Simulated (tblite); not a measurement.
# C7H16BO2: the cost of one run

Computed with tblite 0.8.0 and PySCF 2.14.0; each step states its level. No surroundings beyond the atoms listed, unless a continuum is named. Atoms count from 0, parts from 1.

## (1) Starting point

26 atoms, charge 1, multiplicity 1; geometry: rigid parts in contact. Parts: 1 = atoms 0–12, `BC1OCCO1`, charge 0; 2 = atoms 13–25, `C[C+](C)C`, charge 1.

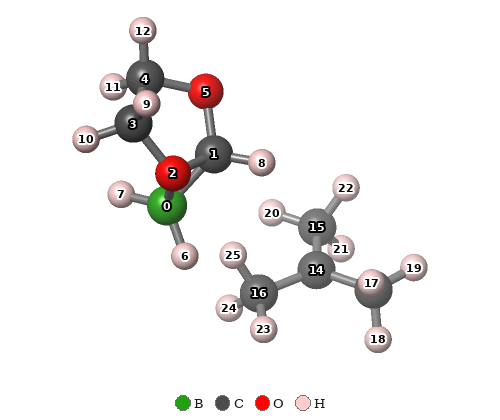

The starting geometry (boron green, carbon dark grey, oxygen red, hydrogen pink), atoms numbered.

## (2) Docking the parts with GFN2-xTB

What the job is given:

```
{"job": {"kind": "dock", "xc": "GFN2-xTB", "basis": "xTB"}, "charge": 1, "multiplicity": 1, "parts": [{"atoms": "0-12", "charge": 0, "multiplicity": 1}, {"atoms": "13-25", "charge": 1, "multiplicity": 1}]}
B     -0.172696    -1.532931    -0.522783
C      0.741283    -0.865752     0.540273
O     -0.698619    -0.550364     0.619843
C     -0.839952     0.815505     0.274791
C      0.550266     1.225550    -0.253174
O      1.418580     0.346106     0.409114
H     -0.531003    -2.627237    -0.297172
H     -0.259116    -1.094577    -1.608540
H      1.082050    -1.358282     1.450169
H     -1.097501     1.364678     1.187327
H     -1.629197     0.934962    -0.468507
H      0.604650     1.096442    -1.340878
H      0.831257     2.245901     0.009535
C      3.029844    -5.584808     0.972148
C      2.923364    -4.905717    -0.302342
C      4.114535    -4.429337    -0.973234
C      1.622806    -4.702825    -0.905776
H      2.365370    -5.116663     1.706174
H      2.621789    -6.598189     0.881057
H      4.042292    -5.635051     1.363588
H      3.914423    -3.858866    -1.876627
H      4.745507    -5.290192    -1.227413
H      4.744595    -3.854926    -0.287414
H      0.811860    -5.208496    -0.387959
H      1.634744    -4.974797    -1.965149
H      1.411259    -3.626050    -0.924770
```

Level: GFN2-xTB search for minima from random contacts, gas phase.

Started as:

```console
$ OMP_NUM_THREADS=1 python cluster_run.py task.json out
```

The driver reads the jobs from task.json and runs them one after another.

**Question.** How long does this first job take on 1 thread of AMD EPYC 9R45, shared host?

About 7.8 s.
